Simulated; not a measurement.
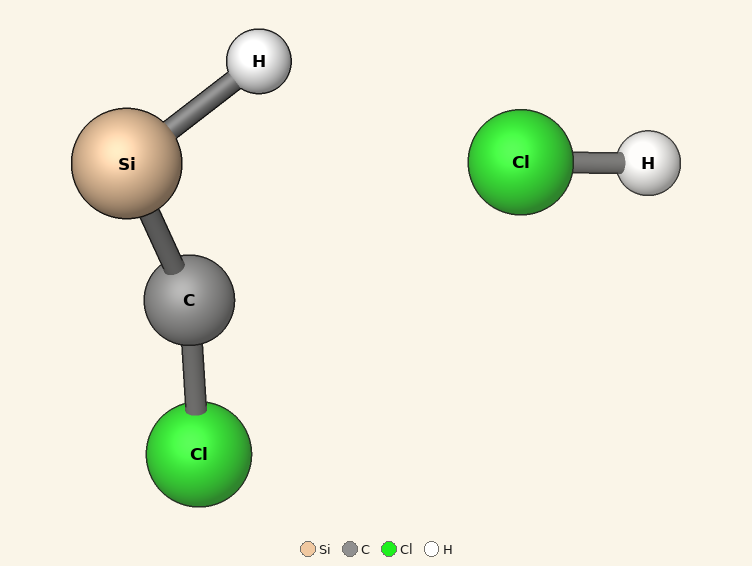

The geometry was computed by an optimisation with PBE-D4/def2-SVP. No frequency run is at hand to confirm it as a minimum. Method: RKS PBE-D4/def2-SVP.

Computed properties:

The species is CH₂Cl₂Si.
- dipole moment: 1.75 D

Run time: the run behind this (6 atoms in its input) needed 20 s of wall time on 2 threads of Arm Neoverse V2. The host was shared, so the time is rough. The program was a development build.
